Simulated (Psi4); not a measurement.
# CHBrClF (bromochlorofluoromethane) at SVWN5/def2-SVPD

Aim: the vertical singlet–triplet gap of CHBrClF (bromochlorofluoromethane) at SVWN5/def2-SVPD, from 2 runs. 

Program for the calculation: Psi4 1.11.

1 further run of the same task is left out (set aside as unsound or not needed).

### Step 1. The system as given

The species is CHBrClF (5 atoms), meant as a singlet with charge 0. SMILES: `FC(Cl)Br`. The shape is that of a PBE0-D4/def2-TZVP optimisation.

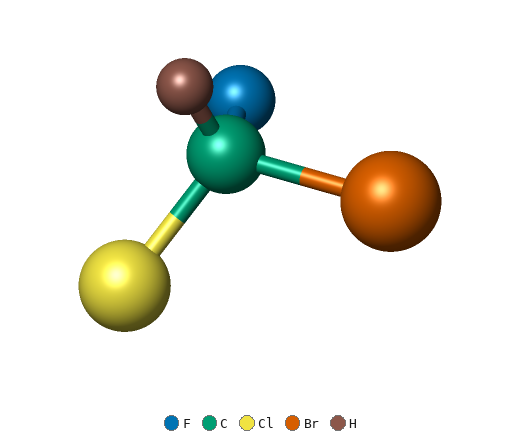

The structure, seen from a chosen angle (fluorine blue, carbon teal, chlorine yellow, bromine orange, hydrogen brown).

### Step 2. Energy and forces at SVWN5/def2-SVPD

calc.dat reads:

```
memory 1.6 GB

molecule system {
  F     -0.88609258     0.31539529     2.44284896
  C      0.09373042     0.19615357     0.11281665
  Cl     2.63824664    -1.92430811     0.07332137
  Br    -2.52032773    -0.77667744    -2.24877409
  H      0.76874059     2.05016387    -0.45825859
  units au
  symmetry c1
}

set basis def2-SVPD
set puream true
set e_convergence 1e-09
set d_convergence 1e-08
set scf_type pk
set dft_radial_points 99
set dft_spherical_points 590

result, w = gradient("scf", dft_functional={"name": "SVWN5", "x_functionals": {"LDA_X": {}}, "c_functionals": {"LDA_C_VWN": {}}}, return_wfn=True)
oeprop(w, "WIBERG_LOWDIN_INDICES", "LOWDIN_CHARGES", "QUADRUPOLE")
print_variables()
```

Run with:

```console
$ psi4 -n 1 calc.dat calc.out
```

calc.out (excerpt; [...] marks lines left out):

```text
[...]
  Running in c1 symmetry.
[...]
  Nuclear repulsion =  323.077509794036359
[...]
  Multiplicity = 1
[...]
  Nalpha       = 34
  Nbeta        = 34
[...]
    Number of basis functions: 119
[...]
   @RKS iter   1: -3165.98323498718582   -1.00333e+00   1.23251e-02 DIIS/ADIIS
[...]
   @RKS iter  12: -3166.34510749272386   -2.00089e-11   6.95357e-09 DIIS
[...]
    Orbital Energies [Eh]
    ---------------------
    Doubly Occupied:
       1A   -480.155050     2A   -100.320924     3A    -61.723749
       4A    -55.716498     5A    -55.712008     6A    -55.711930
       7A    -24.157173     8A     -9.987159     9A     -9.180102
      10A     -8.402822    11A     -7.047675    12A     -7.035548
      13A     -7.035266    14A     -6.305459    15A     -6.291331
      16A     -6.291091    17A     -2.528550    18A     -2.524926
      19A     -2.524740    20A     -2.514248    21A     -2.514246
      22A     -1.155186    23A     -0.831575    24A     -0.753694
      25A     -0.619639    26A     -0.528088    27A     -0.493032
      28A     -0.481737    29A     -0.375845    30A     -0.369449
      31A     -0.321098    32A     -0.302115    33A     -0.282988
      34A     -0.276118
[...]
  @RKS Final Energy: -3166.34510749272386
   => Energetics <=
    Nuclear Repulsion Energy =            323.0775097940363594
    One-Electron Energy =               -5050.1594184492760178
    Two-Electron Energy =                1690.4099774706901371
    DFT Exchange-Correlation Energy =    -129.6731763081738222
    Empirical Dispersion Energy =           0.0000000000000000
    VV10 Nonlocal Energy =                  0.0000000000000000
    Total Energy =                      -3166.3451074927238551
[...]
  -Total Gradient:
     Atom            X                  Y                   Z
    ------   -----------------  -----------------  -----------------
       1       -0.000764329730     0.000786175413     0.002598715503
       2        0.007304517304     0.010941698634    -0.005885294193
       3       -0.001291655386     0.001369443259    -0.000181952314
       4       -0.000502960932    -0.000137485669    -0.000861289160
       5       -0.004748174880    -0.012959765836     0.004308987393
[...]
 Multipole Moments:
 ------------------------------------------------------------------------------------
     Multipole            Electronic (a.u.)      Nuclear  (a.u.)        Total (a.u.)
 ------------------------------------------------------------------------------------
 L = 1.  Multiply by 2.5417464519 to convert [e a0] to [Debye]
 Dipole X            :         -6.4805957            6.6619543            0.1813585
 Dipole Y            :         -0.8752295            1.2483283            0.3730988
 Dipole Z            :         -4.4047654            4.2187733           -0.1859922
 Magnitude           :                                                    0.4546281
 L = 2.  Multiply by 1.3450342976 to convert [e a0^2] to [Debye ang]
 Quadrupole XX       :       -343.1841417          312.2384309          -30.9457109
 Quadrupole XY       :         58.9202786          -58.0860902            0.8341885
[...]
```

It took 14 s on 1 thread of Intel Xeon 6975P-C (Granite Rapids), shared host; peak memory 0.71 GiB.

### Step 3. The triplet, same level

job.in reads:

```
memory 1.6 GB

molecule system {
  0 3
  F
  C 1 R2
  Cl 2 R3 1 A3
  Br 2 R4 1 A4 3 D4
  H 2 R5 1 A5 3 D5

  R2 = 1.339072
  R3 = 1.752885
  A3 = 109.79054
  R4 = 1.933982
  A4 = 109.30413
  D4 = 122.96957
  R5 = 1.086956
  A5 = 109.92038
  D5 = -119.63361
  symmetry c1
  no_reorient
  no_com
}

set globals {
  basis                def2-SVPD
  reference            uks
  puream               true
  e_convergence        1e-09
  d_convergence        1e-08
  scf_type             pk
  dft_radial_points    99
  dft_spherical_points 590
  maxiter              100
}

e, wfn = gradient("scf", dft_functional={"name": "SVWN5", "x_functionals": {"LDA_X": {}}, "c_functionals": {"LDA_C_VWN": {}}}, return_wfn=True)
oeprop(wfn, "LOWDIN_CHARGES", "WIBERG_LOWDIN_INDICES", "MULLIKEN_CHARGES", title="SCF")
```

Run with:

```console
$ psi4 -n 1 job.in job.out
```

job.out (excerpt; [...] marks lines left out):

```text
[...]
  Running in c1 symmetry.
[...]
  Nuclear repulsion =  323.077554641344022
[...]
  Multiplicity = 3
[...]
  Nalpha       = 35
  Nbeta        = 33
[...]
    Number of basis functions: 119
[...]
   @UKS iter   1: -3165.66136850089697   -6.81459e-01   1.29166e-02 ADIIS/DIIS
[...]
   @UKS iter  39: -3166.14936022368875   -2.81943e-11   5.01643e-09 DIIS
[...]
   @S^2 Observed:                2.001440173E+00
[...]
  @UKS Final Energy: -3166.14936022368875
   => Energetics <=
    Nuclear Repulsion Energy =            323.0775546413440225
    One-Electron Energy =               -5048.8907531584209210
    Two-Electron Energy =                1689.3413383628233078
    DFT Exchange-Correlation Energy =    -129.6775000694350979
    Empirical Dispersion Energy =           0.0000000000000000
    VV10 Nonlocal Energy =                  0.0000000000000000
    Total Energy =                      -3166.1493602236887455
[...]
 Multipole Moments:
 ------------------------------------------------------------------------------------
     Multipole            Electronic (a.u.)      Nuclear  (a.u.)        Total (a.u.)
 ------------------------------------------------------------------------------------
 L = 1.  Multiply by 2.5417464519 to convert [e a0] to [Debye]
 Dipole X            :          5.6370760           -6.0506192           -0.4135431
 Dipole Y            :          5.0717547           -5.0267185            0.0450362
 Dipole Z            :          1.5480117           -1.3638505            0.1841611
 Magnitude           :                                                    0.4549302
[...]
  -Total Gradient:
     Atom            X                  Y                   Z
    ------   -----------------  -----------------  -----------------
       1       -0.001626984946    -0.001257042680     0.007454984181
       2        0.071395856182     0.026606422772     0.043176967005
       3       -0.005869924352     0.025270304706    -0.012894362845
       4       -0.081739185126    -0.044404704313    -0.033254049539
       5        0.017846203786    -0.006206634114    -0.004465295280
[...]
```

Run time: 38 s. Hardware: 1 thread of Intel Xeon 6975P-C (Granite Rapids), shared host; peak memory 0.71 GiB.

### Step 4. What came out

At SVWN5/def2-SVPD:

```
                                        quantity           value
                           singlet: total energy  -3166.34511 Eh
                          singlet: dipole moment          1.16 D
                            singlet: HOMO energy        -7.51 eV
                            singlet: LUMO energy        -2.31 eV
                          singlet: HOMO–LUMO gap         5.20 eV
               singlet: largest force on an atom      0.744 eV/Å
                           triplet: total energy  -3166.14936 Eh
                          triplet: dipole moment          1.16 D
     triplet: HOMO energy (highest over α and β)        -2.48 eV
                                   triplet: ⟨S²⟩           2.001
               triplet: largest force on an atom      5.080 eV/Å
vertical energy of the triplet above the singlet        5.327 eV
```

What this shows: At this shape the triplet lies 5.33 eV (123 kcal/mol) above the singlet. The largest force (singlet) is 0.74 eV/Å: the shape isn't a stationary point for this species at this level.
